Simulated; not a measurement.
# FeCo/AlN/FeCo, plane by plane

A film of AlN between FeCo on both sides, with empty space beyond the electrodes. The atoms were relaxed with PBE.

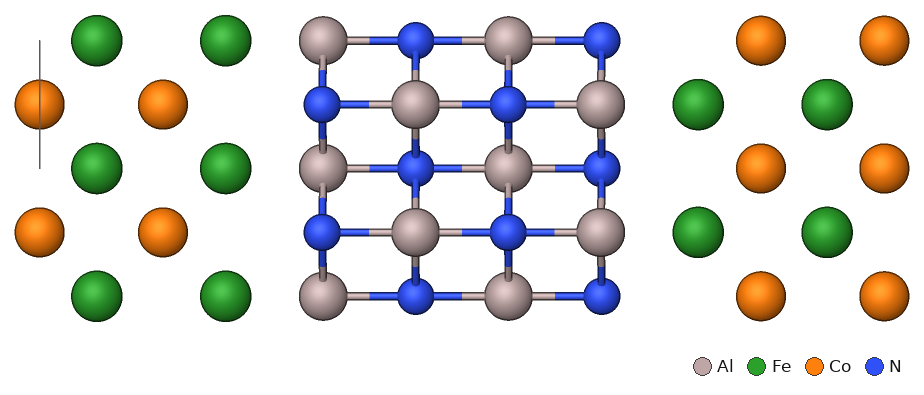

AlN has the rock-salt structure here. Left to right the picture shows four planes of FeCo, four planes that hold Al and N, and four planes of FeCo. From its first to its last plane the AlN film measures 6.19 Å. On both sides the electrode's nearest plane stands 2.15 Å away. To share one net in the plane, the materials are stretched (+) or compressed (−) along the interface: AlN by −1.3 %.

| plane | atoms | distance to the next (Å) |
| --- | --- | --- |
| 1 | 1 Co | 1.27 |
| 2 | 1 Fe | 1.47 |
| 3 | 1 Co | 1.40 |
| 4 | 1 Fe | 2.15 |
| 5 | 1 N and 1 Al | 2.07 |
| 6 | 1 N and 1 Al | 2.06 |
| 7 | 1 N and 1 Al | 2.07 |
| 8 | 1 N and 1 Al | 2.15 |
| 9 | 1 Fe | 1.40 |
| 10 | 1 Co | 1.47 |
| 11 | 1 Fe | 1.27 |
| 12 | 1 Co |  |

Measured cost: 1.9 min on 4 threads of Intel Xeon Platinum 8375C at 2.90GHz (Ice Lake), shared host (relaxation of atoms, PBE, spin-polarised, AlFeCoN, 16 atoms, k-mesh 8×8×1, cutoff 420 eV).
